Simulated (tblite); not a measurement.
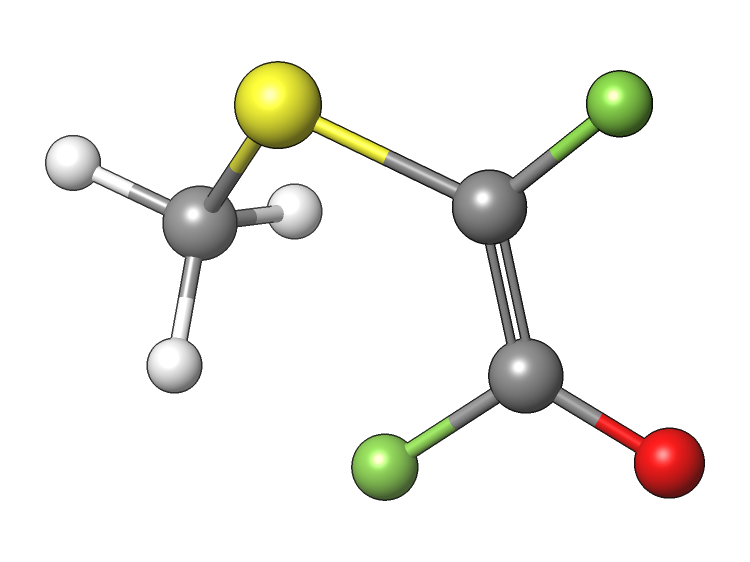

Rendered structure (ball-and-stick style). Colours: carbon grey, sulfur yellow, fluorine green, oxygen red, hydrogen white.

The species has charge −1 and is a spin singlet. Geometry: a distorted geometry made from a computed force field or distance geometry start structure, not a minimum.

Question: Which formula does it have?

Answer: C3H3F2OS(-), 10 atoms: 3 carbon, 3 hydrogen, 2 fluorine, 1 oxygen and 1 sulfur.

Question: Does it have rings?

Answer: It has no ring.

Question: Give a SMILES string for it.

Answer: CS/C(F)=C(/[O-])F
